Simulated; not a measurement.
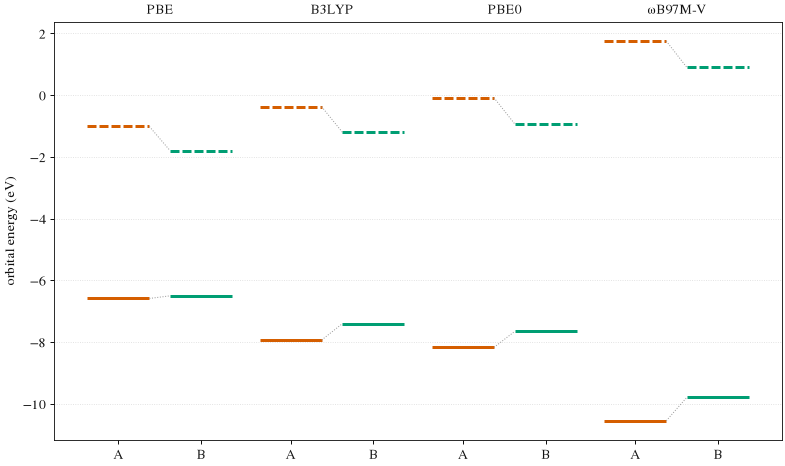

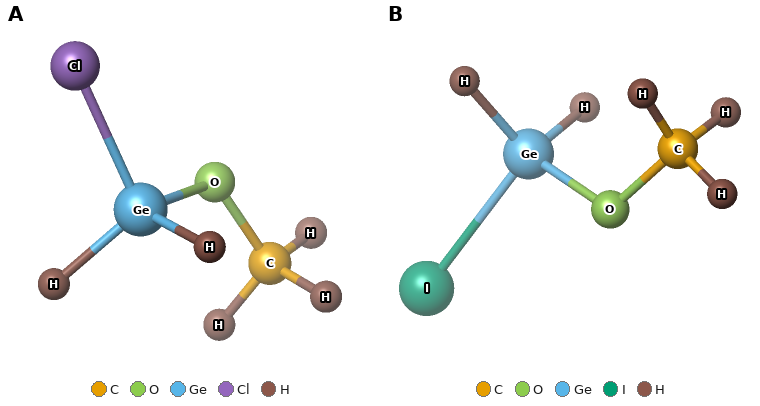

One change: A, CH₅ClGeO (SMILES C[O][GeH2][Cl]), becomes B, CH₅GeIO (SMILES C[O][GeH2][I]). Cl on Ge is replaced by I. HOMO (solid) and LUMO (dashed) computed in def2-TZVPP at PBE0-D4/def2-TZVP geometries, both minima by their frequencies, gas phase. Empty levels above zero depend strongly on the basis.

**What does the change do to HOMO and LUMO?**

PBE: the HOMO rises by 0.09 eV, the LUMO falls by 0.78 eV, and the separation goes from 5.57 to 4.71 eV. B3LYP: the HOMO rises by 0.53 eV, the LUMO falls by 0.83 eV, and the separation goes from 7.56 to 6.20 eV. PBE0: the HOMO rises by 0.52 eV, the LUMO falls by 0.84 eV, and the separation goes from 8.09 to 6.73 eV. ωB97M-V: the HOMO rises by 0.76 eV, the LUMO falls by 0.86 eV, and the separation goes from 12.30 to 10.68 eV.

**Do the functionals agree on the effect?**

They agree on the direction for both levels; the HOMO shift lies between 0.09 and 0.76 eV and the LUMO shift between −0.86 and −0.78 eV, while the separations themselves differ by up to 6.7 eV between functionals.

Known limits of this run: core potentials past krypton; spin-orbit coupling is left out, and with I it can shift these values; one conformer of each flexible molecule.
